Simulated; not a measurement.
# The perfect armchair graphene nanoribbon (N = 16, H edges), part 3 of 3

What gap, if any, does the armchair graphene nanoribbon (N = 16, H edges) have, and how does it change under strain?

DFT PBE, plane waves, PAW; relaxation of a wire's period (the session's first sound run).

So far, band gap (eV): step 3 (the perfect wire) 0.708; step 4 (relaxing the atoms, period over the relaxed period 0.96, k-mesh …) 0.532.

## (5) Strain along the wire, period over the relaxed period 0.98, k-mesh 1×1×15

Level of this step: DFT PBE, plane waves, PAW; relaxation at a fixed period.

The period is set to 0.98 times the relaxed one and the atoms relax within it: strain changes bond lengths and angles, which shifts the bands against each other. Against the first PBE run of this kind, the mesh along the wire has 15 points against 19.

The cell differs from the one that the last finished run ended in (c 4.113 → 4.198 Å).

input.yaml

```yaml
crystal:
  lattice:
    - [27.3, 0.0, 0.0]
    - [0.0, 7.0, 0.0]
    - [0.0, 0.0, 4.1983010367]
  atoms:
    - { symbol: C, position: [0.162294003, 0.5, 0.006814287] }
    - { symbol: C, position: [0.251522473, 0.5, 0.999838846] }
    - { symbol: C, position: [0.341994516, 0.5, 0.999784843] }
    - { symbol: C, position: [0.432283247, 0.5, 0.000403487] }
    - { symbol: C, position: [0.522547325, 0.5, 0.999967026] }
    - { symbol: C, position: [0.612925213, 0.5, 1.2937e-05] }
    - { symbol: C, position: [0.703129706, 0.5, 0.00071121] }
    - { symbol: C, position: [0.793549644, 0.5, 0.99894315] }
    - { symbol: C, position: [0.162294003, 0.5, 0.326519046] }
    - { symbol: C, position: [0.251522473, 0.5, 0.333494487] }
    - { symbol: C, position: [0.341994516, 0.5, 0.333548491] }
    - { symbol: C, position: [0.432283247, 0.5, 0.332929847] }
    - { symbol: C, position: [0.522547325, 0.5, 0.333366307] }
    - { symbol: C, position: [0.612925213, 0.5, 0.333320396] }
    - { symbol: C, position: [0.703129706, 0.5, 0.332622124] }
    - { symbol: C, position: [0.793549644, 0.5, 0.334390183] }
    - { symbol: H, position: [0.872788035, 0.5, 0.386625656] }
    - { symbol: H, position: [0.127211965, 0.5, 0.446707677] }
    - { symbol: C, position: [0.206450356, 0.5, 0.49894315] }
    - { symbol: C, position: [0.296870294, 0.5, 0.50071121] }
    - { symbol: C, position: [0.387074787, 0.5, 0.500012937] }
    - { symbol: C, position: [0.477452675, 0.5, 0.499967026] }
    - { symbol: C, position: [0.567716753, 0.5, 0.500403487] }
    - { symbol: C, position: [0.658005484, 0.5, 0.499784843] }
    - { symbol: C, position: [0.748477527, 0.5, 0.499838846] }
    - { symbol: C, position: [0.837705997, 0.5, 0.506814287] }
    - { symbol: C, position: [0.206450356, 0.5, 0.834390183] }
    - { symbol: C, position: [0.296870294, 0.5, 0.832622124] }
    - { symbol: C, position: [0.387074787, 0.5, 0.833320396] }
    - { symbol: C, position: [0.477452675, 0.5, 0.833366307] }
    - { symbol: C, position: [0.567716753, 0.5, 0.832929847] }
    - { symbol: C, position: [0.658005484, 0.5, 0.833548491] }
    - { symbol: C, position: [0.748477527, 0.5, 0.833494487] }
    - { symbol: C, position: [0.837705997, 0.5, 0.826519046] }
    - { symbol: H, position: [0.127211965, 0.5, 0.886625656] }
    - { symbol: H, position: [0.872788035, 0.5, 0.946707677] }
kpoints:
  mp_grid: { grid: [1, 1, 15] }
  band_path: { path: ["Γ", Z], npoints: 90 }
scf:
  occupations: { method: fermi_dirac, width: 0.05 }
hamiltonian:
  xc: pbe
relax:
  max_steps: 40
  f_tol: 0.02
output:
  stress: true
```

Started as:

```sh
> dft run input.yaml --threads 4 --pin off --max-ram 16384MiB --backend cpu --events-out ev --progress --plain --runs-dir out
```

Numbers of over 12 decimals in the logs are rounded to 6 here.

Output:

```text
[...]
Crystal: 36 atoms, lattice volume = 802.295 Å³
Basis set: ecut = 420 eV, 15643 PW (Γ), exchange–correlation on 384×96×60 points (8 copies of the dense FFT grid, shifted against one another)
Bands: 102, of which v1, the nominal top of the filled ones, is band 66 counted from 1 (65 counted from 0)
Symmetry: 8 space group operations
[...]
- { symbol: H, position: [0.873993, 0.5, 0.380472] }
    - { symbol: H, position: [0.126007, 0.5, 0.452861] }
[...]
- { symbol: C, position: [0.567969, 0.5, 0.833632] }
    - { symbol: C, position: [0.658579, 0.5, 0.834211] }
    - { symbol: C, position: [0.749397, 0.5, 0.834227] }
    - { symbol: C, position: [0.839141, 0.5, 0.828451] }
    - { symbol: H, position: [0.126007, 0.5, 0.880472] }
    - { symbol: H, position: [0.873993, 0.5, 0.952861] }
[key lines of the parts left out:]
SCF converged after 5 iterations
Free energy (F): -8092.983058 eV
Fermi energy:    0.051848 eV
P = ⅓ Tr σ = 2.4035 GPa (24.035 kbar)
```

It took 2.4 min on 4 threads of Arm Neoverse V1, shared host; peak memory 4.2 GiB; 9.3 min of CPU time.

Step by step:

```tsv
step	energy less that of the first step (eV)	largest force component (eV/Å)
1	0.0000	0.7680
2	-0.0396	0.2026
3	-0.0452	0.0300
4	-0.0453	0.0040
```

Forces are held to the 8 operations that the run works with; a distortion that breaks them can't arise in this run.

The atoms that moved most (Å):

```tsv
atom	dx	dy	dz	length
H36	0.033	0.000	0.026	0.042
H18	-0.033	0.000	0.026	0.042
H17	0.033	0.000	-0.026	0.042
H35	-0.033	0.000	-0.026	0.042
C9	-0.039	0.000	0.008	0.040
C34	0.039	0.000	0.008	0.040
C1	-0.039	0.000	-0.008	0.040
C26	0.039	0.000	-0.008	0.040
```

The relaxed structure:

```xyz
36
Lattice="27.3000 0.0000 0.0000 0.0000 7.0000 0.0000 0.0000 0.0000 4.1983" Properties=species:S:1:pos:R:3
C     4.3915    3.5000    0.0205
C     6.8415    3.5000    4.1946
C     9.3208    3.5000    4.1946
C    11.7944    3.5000   -0.0013
C    14.2676    3.5000    4.1952
C    16.7444    3.5000   -0.0030
C    19.2161    3.5000    0.0000
C    21.6927    3.5000    4.1906
C     4.3915    3.5000    1.3789
C     6.8415    3.5000    1.4032
C     9.3208    3.5000    1.4031
C    11.7944    3.5000    1.4007
C    14.2676    3.5000    1.4025
C    16.7444    3.5000    1.4024
C    19.2161    3.5000    1.3995
C    21.6927    3.5000    1.4071
H    23.8600    3.5000    1.5973
H     3.4400    3.5000    1.9012
C     5.6073    3.5000    2.0914
C     8.0839    3.5000    2.0991
C    10.5556    3.5000    2.0961
C    13.0324    3.5000    2.0961
C    15.5056    3.5000    2.0979
C    17.9792    3.5000    2.0955
C    20.4585    3.5000    2.0954
C    22.9085    3.5000    2.1196
C     5.6073    3.5000    3.5063
C     8.0839    3.5000    3.4986
C    10.5556    3.5000    3.5016
C    13.0324    3.5000    3.5017
C    15.5056    3.5000    3.4998
C    17.9792    3.5000    3.5023
C    20.4585    3.5000    3.5023
C    22.9085    3.5000    3.4781
H     3.4400    3.5000    3.6965
H    23.8600    3.5000    4.0004
```

Electronic bands along the path, in eV, zero at the Fermi level; v1 is the highest filled band, c1 the lowest empty one:

```tsv
point	v4	v3	v2	v1	c1	c2	c3	c4
Γ	-1.43	-1.03	-0.48	-0.37	0.37	0.46	1.00	1.40
Z	-3.02	-3.02	-2.58	-2.58	1.81	1.81	2.40	2.40
```

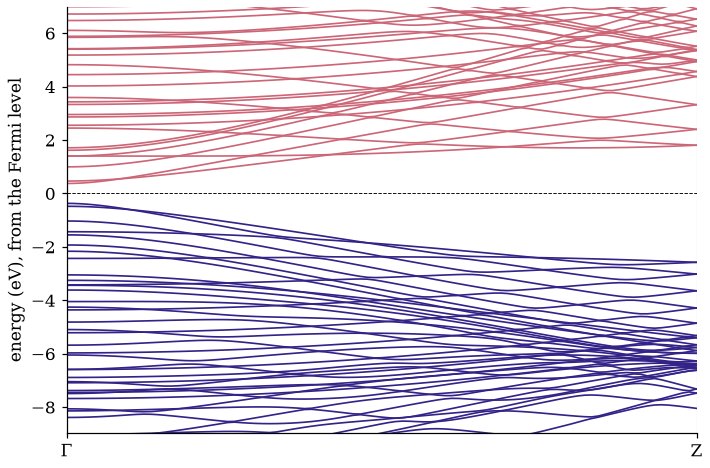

Electronic bands along the path; lines of filled and empty bands in two colours.

The gap is 0.744 eV, against 0.708 eV under PBE at the relaxed period.

## (6) Strain along the wire, period over the relaxed period 1.02, k-mesh 1×1×14

The period is set to 1.02 times the relaxed one and the atoms relax within it: strain changes bond lengths and angles, which shifts the bands against each other. Against the first PBE run of this kind, the mesh along the wire has 14 points against 19.

The cell differs from the one that the last finished run ended in (c 4.198 → 4.370 Å).

input.yaml: that of step 5 with these lines changed.

```diff
@@ -4,3 +4,3 @@
     - [0.0, 7.0, 0.0]
-    - [0.0, 0.0, 4.1983010367]
+    - [0.0, 0.0, 4.3696602627]
   atoms:
@@ -43,3 +43,3 @@
 kpoints:
-  mp_grid: { grid: [1, 1, 15] }
+  mp_grid: { grid: [1, 1, 14] }
   band_path: { path: ["Γ", Z], npoints: 90 }
```

Output:

```text
[...]
Crystal: 36 atoms, lattice volume = 835.042 Å³
Basis set: ecut = 420 eV, 16367 PW (Γ), exchange–correlation on 384×96×60 points (8 copies of the dense FFT grid, shifted against one another)
Bands: 102, of which v1, the nominal top of the filled ones, is band 66 counted from 1 (65 counted from 0)
Symmetry: 8 space group operations
[...]
- { symbol: H, position: [0.871725, 0.5, 0.392803] }
    - { symbol: H, position: [0.128275, 0.5, 0.440530] }
[...]
- { symbol: C, position: [0.567497, 0.5, 0.832465] }
    - { symbol: C, position: [0.657509, 0.5, 0.833177] }
    - { symbol: C, position: [0.747681, 0.5, 0.833035] }
    - { symbol: C, position: [0.836422, 0.5, 0.824588] }
    - { symbol: H, position: [0.128275, 0.5, 0.892803] }
    - { symbol: H, position: [0.871725, 0.5, 0.940530] }
[key lines of the parts left out:]
SCF converged after 5 iterations
Free energy (F): -8093.005071 eV
Fermi energy:    -0.204207 eV
P = ⅓ Tr σ = -2.0921 GPa (-20.921 kbar)
```

The job ended after 2.8 min (4 threads; peak memory 4.3 GiB; 11 min of CPU time).

The steps of the relaxation:

```tsv
step	energy less that of the first step (eV)	largest force component (eV/Å)
1	0.0000	0.6052
2	-0.0300	0.1897
3	-0.0332	0.0343
4	-0.0332	0.0081
```

The run keeps the 8 symmetry operations that it works with, so distortions that break them were not tested.

The atoms that moved most (Å):

```tsv
atom	dx	dy	dz	length
H17	-0.029	0.000	0.027	0.040
H35	0.029	0.000	0.027	0.040
H36	-0.029	0.000	-0.027	0.040
H18	0.029	0.000	-0.027	0.040
C26	-0.035	0.000	0.008	0.036
C1	0.035	0.000	0.008	0.036
C34	-0.035	0.000	-0.008	0.036
C9	0.035	0.000	-0.008	0.036
```

The relaxed structure:

```cif
data_structure
_symmetry_space_group_name_H-M 'P 1'
_symmetry_Int_Tables_number 1
_cell_length_a 27.3000
_cell_length_b 7.0000
_cell_length_c 4.3697
_cell_angle_alpha 90.000
_cell_angle_beta 90.000
_cell_angle_gamma 90.000
_cell_volume 835.04
loop_
_atom_site_label
_atom_site_type_symbol
_atom_site_fract_x
_atom_site_fract_y
_atom_site_fract_z
_atom_site_occupancy
C1 C 0.16358 0.50000 0.00875 1
C2 C 0.25232 0.50000 0.00030 1
C3 C 0.34249 0.50000 0.00016 1
C4 C 0.43250 0.50000 0.00087 1
C5 C 0.52248 0.50000 0.00040 1
C6 C 0.61256 0.50000 0.00049 1
C7 C 0.70247 0.50000 0.00121 1
C8 C 0.79264 0.50000 0.99939 1
C9 C 0.16358 0.50000 0.32459 1
C10 C 0.25232 0.50000 0.33303 1
C11 C 0.34249 0.50000 0.33318 1
C12 C 0.43250 0.50000 0.33246 1
C13 C 0.52248 0.50000 0.33294 1
C14 C 0.61256 0.50000 0.33285 1
C15 C 0.70247 0.50000 0.33212 1
C16 C 0.79264 0.50000 0.33394 1
H17 H 0.87172 0.50000 0.39280 1
H18 H 0.12828 0.50000 0.44053 1
C19 C 0.20736 0.50000 0.49939 1
C20 C 0.29753 0.50000 0.50121 1
C21 C 0.38744 0.50000 0.50049 1
C22 C 0.47752 0.50000 0.50040 1
C23 C 0.56750 0.50000 0.50087 1
C24 C 0.65751 0.50000 0.50016 1
C25 C 0.74768 0.50000 0.50030 1
C26 C 0.83642 0.50000 0.50875 1
C27 C 0.20736 0.50000 0.83394 1
C28 C 0.29753 0.50000 0.83212 1
C29 C 0.38744 0.50000 0.83285 1
C30 C 0.47752 0.50000 0.83294 1
C31 C 0.56750 0.50000 0.83246 1
C32 C 0.65751 0.50000 0.83318 1
C33 C 0.74768 0.50000 0.83303 1
C34 C 0.83642 0.50000 0.82459 1
H35 H 0.12828 0.50000 0.89280 1
H36 H 0.87172 0.50000 0.94053 1
```

The gap is 0.476 eV, against 0.708 eV under PBE at the relaxed period.

## (7) At a strained period, period over the relaxed period 1.04, k-mesh 1×1×14

The period is set to 1.04 times the relaxed one and the atoms relax within it: strain changes bond lengths and angles, which shifts the bands against each other. Against the first PBE run of this kind, the mesh along the wire has 14 points against 19.

The cell differs from the one that the last finished run ended in (c 4.370 → 4.455 Å).

input.yaml: that of step 6 with these lines changed.

```diff
@@ -4,3 +4,3 @@
     - [0.0, 7.0, 0.0]
-    - [0.0, 0.0, 4.3696602627]
+    - [0.0, 0.0, 4.4553398757]
   atoms:
```

Output:

```text
[...]
Crystal: 36 atoms, lattice volume = 851.415 Å³
Basis set: ecut = 420 eV, 16643 PW (Γ), exchange–correlation on 384×96×60 points (8 copies of the dense FFT grid, shifted against one another)
Bands: 102, of which v1, the nominal top of the filled ones, is band 66 counted from 1 (65 counted from 0)
Symmetry: 8 space group operations
[...]
- { symbol: H, position: [0.870806, 0.5, 0.399230] }
    - { symbol: H, position: [0.129194, 0.5, 0.434104] }
[...]
- { symbol: C, position: [0.567303, 0.5, 0.832339] }
    - { symbol: C, position: [0.657083, 0.5, 0.833053] }
    - { symbol: C, position: [0.746977, 0.5, 0.832807] }
    - { symbol: C, position: [0.835253, 0.5, 0.822751] }
    - { symbol: H, position: [0.129194, 0.5, 0.899230] }
    - { symbol: H, position: [0.870806, 0.5, 0.934104] }
[key lines of the parts left out:]
SCF converged after 5 iterations
Free energy (F): -8092.048308 eV
Fermi energy:    -0.318648 eV
P = ⅓ Tr σ = -4.0013 GPa (-40.013 kbar)
```

Elapsed: 2.5 min, on 4 threads; peak memory 4.4 GiB; 9.9 min of CPU time.

Step by step:

```tsv
step	energy less that of the first step (eV)	largest force component (eV/Å)
1	0.0000	1.0293
2	-0.1065	0.3427
3	-0.1164	0.0625
4	-0.1165	0.0196
```

The run keeps the 8 symmetry operations that it works with, so distortions that break them were not tested.

The atoms that moved most (Å):

```tsv
atom	dx	dy	dz	length
H35	0.054	0.000	0.056	0.078
H17	-0.054	0.000	0.056	0.078
H18	0.054	0.000	-0.056	0.078
H36	-0.054	0.000	-0.056	0.078
C26	-0.067	0.000	0.017	0.069
C1	0.067	0.000	0.017	0.069
C34	-0.067	0.000	-0.017	0.069
C9	0.067	0.000	-0.017	0.069
```

Final coordinates:

```xyz
36
Lattice="27.3000 0.0000 0.0000 0.0000 7.0000 0.0000 0.0000 0.0000 4.4553" Properties=species:S:1:pos:R:3
C     4.4976    3.5000    0.0471
C     6.9075    3.5000    4.4577
C     9.3616    3.5000    4.4566
C    11.8126    3.5000    0.0044
C    14.2624    3.5000    4.4580
C    16.7140    3.5000    0.0034
C    19.1614    3.5000    0.0062
C    21.6178    3.5000    4.4534
C     4.4976    3.5000    1.4380
C     6.9075    3.5000    1.4828
C     9.3616    3.5000    1.4839
C    11.8126    3.5000    1.4807
C    14.2624    3.5000    1.4824
C    16.7140    3.5000    1.4817
C    19.1614    3.5000    1.4789
C    21.6178    3.5000    1.4871
H    23.7730    3.5000    1.7787
H     3.5270    3.5000    1.9341
C     5.6822    3.5000    2.2257
C     8.1386    3.5000    2.2339
C    10.5860    3.5000    2.2310
C    13.0376    3.5000    2.2304
C    15.4874    3.5000    2.2321
C    17.9384    3.5000    2.2289
C    20.3925    3.5000    2.2300
C    22.8024    3.5000    2.2748
C     5.6822    3.5000    3.7148
C     8.1386    3.5000    3.7066
C    10.5860    3.5000    3.7094
C    13.0376    3.5000    3.7101
C    15.4874    3.5000    3.7084
C    17.9384    3.5000    3.7115
C    20.3925    3.5000    3.7104
C    22.8024    3.5000    3.6656
H     3.5270    3.5000    4.0064
H    23.7730    3.5000    4.1617
```

Electronic bands along the path, in eV, zero at the Fermi level; v1 is the highest filled band, c1 the lowest empty one:

```tsv
point	v4	v3	v2	v1	c1	c2	c3	c4
Γ	-1.38	-1.01	-0.72	-0.12	0.12	0.63	1.07	1.14
Z	-2.68	-2.68	-2.20	-2.20	1.83	1.83	2.45	2.45
```

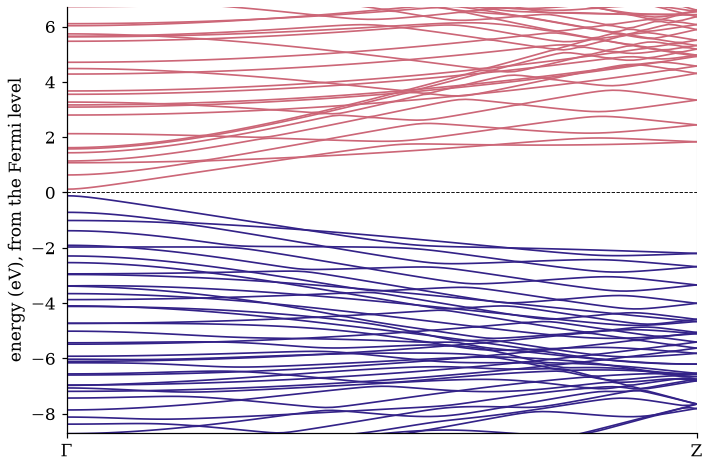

Electronic bands along the path; lines of filled and empty bands in two colours.

The gap is 0.238 eV, against 0.708 eV under PBE at the relaxed period.

## (8) Strain along the wire, period over the relaxed period 1.06, k-mesh 1×1×14

The period is set to 1.06 times the relaxed one and the atoms relax within it: strain changes bond lengths and angles, which shifts the bands against each other. Against the first PBE run of this kind, the mesh along the wire has 14 points against 19.

The cell differs from the one that the last finished run ended in (c 4.455 → 4.541 Å).

input.yaml: that of step 7 with these lines changed.

```diff
@@ -4,3 +4,3 @@
     - [0.0, 7.0, 0.0]
-    - [0.0, 0.0, 4.4553398757]
+    - [0.0, 0.0, 4.5410194886]
   atoms:
```

Output:

```text
[...]
Crystal: 36 atoms, lattice volume = 867.789 Å³
Basis set: ecut = 420 eV, 16987 PW (Γ), exchange–correlation on 384×96×64 points (8 copies of the dense FFT grid, shifted against one another)
Bands: 102, of which v1, the nominal top of the filled ones, is band 66 counted from 1 (65 counted from 0)
Symmetry: 8 space group operations
[...]
- { symbol: H, position: [0.869979, 0.5, 0.405581] }
    - { symbol: H, position: [0.130021, 0.5, 0.427752] }
[...]
- { symbol: C, position: [0.567120, 0.5, 0.832828] }
    - { symbol: C, position: [0.656722, 0.5, 0.833299] }
    - { symbol: C, position: [0.746329, 0.5, 0.832742] }
    - { symbol: C, position: [0.834155, 0.5, 0.821179] }
    - { symbol: H, position: [0.130021, 0.5, 0.905581] }
    - { symbol: H, position: [0.869979, 0.5, 0.927752] }
[key lines of the parts left out:]
SCF converged after 5 iterations
Free energy (F): -8090.544522 eV
Fermi energy:    -0.425531 eV
P = ⅓ Tr σ = -5.6637 GPa (-56.637 kbar)
```

The job ended after 2.6 min (4 threads; peak memory 4.5 GiB).

The gap is 0.0327 eV, against 0.708 eV under PBE at the relaxed period.

## (9) The series together

Times are for 4 threads of Arm Neoverse V1, shared host. The runs compared:

```tsv
no.	period over the relaxed period	k-mesh	free energy less the lowest (eV)	pressure (GPa)	band gap (eV)	time	memory (GiB)
1	0.96	1×1×15	1.136	4.989	0.5324	2.2 min	4.1
2	0.98	1×1×15	0.02201	2.403	0.7444	2.4 min	4.2
3	1.02	1×1×14	0	-2.092	0.4757	2.8 min	4.3
4	1.04	1×1×14	0.9568	-4.001	0.2377	2.5 min	4.4
5	1.06	1×1×14	2.461	-5.664	0.03270	2.6 min	4.5
```

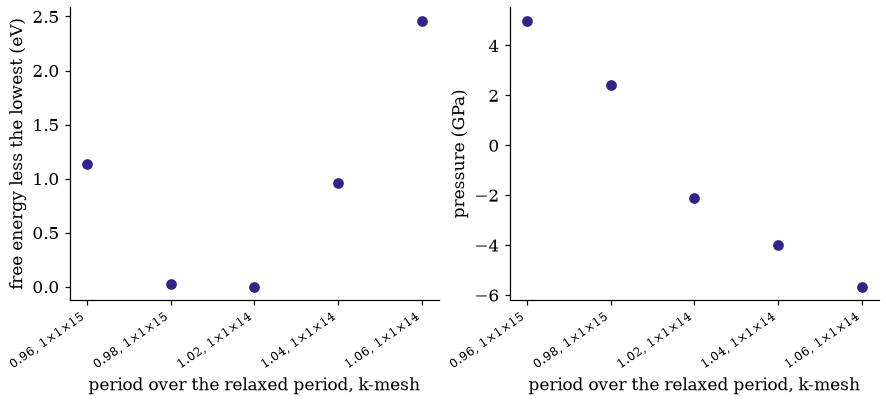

The series as plots.

## (10) What came out

| Item | Value |
| --- | --- |
| cell length, PBE | 4.284 Å |
| gap, PBE | 0.708 eV |
| gap, period scaled by 0.96 | 0.532 eV |
| gap, period scaled by 0.98 | 0.744 eV |
| gap, period scaled by 1.02 | 0.476 eV |
| gap, period scaled by 1.04 | 0.238 eV |
| gap, period scaled by 1.06 | 0.0327 eV |

**Reading.** Under PBE the cell's length is 4.28 Å, and a gap of 0.71 eV makes it a semiconductor. Strain matters: under PBE the gap goes from 0.71 eV to 0.532 eV at 0.96 times the period, 0.744 eV at 0.98 times the period, 0.476 eV at 1.02 times the period, 0.238 eV at 1.04 times the period and 0.0327 eV at 1.06 times the period. Where the gap is under about 0.35 eV, the smearing of 0.05 eV partly fills the band edges in the SCF.

[Logs are printed without paths, hosts, clocks, repeated set-up lines and the standing remarks that a program may print on its own settings, such as how far it seeks lower states.]

[Hosts, paths, dates, database ids (printed as entryN), source tags and the programs' standing remarks are cut or masked in the printed files.]
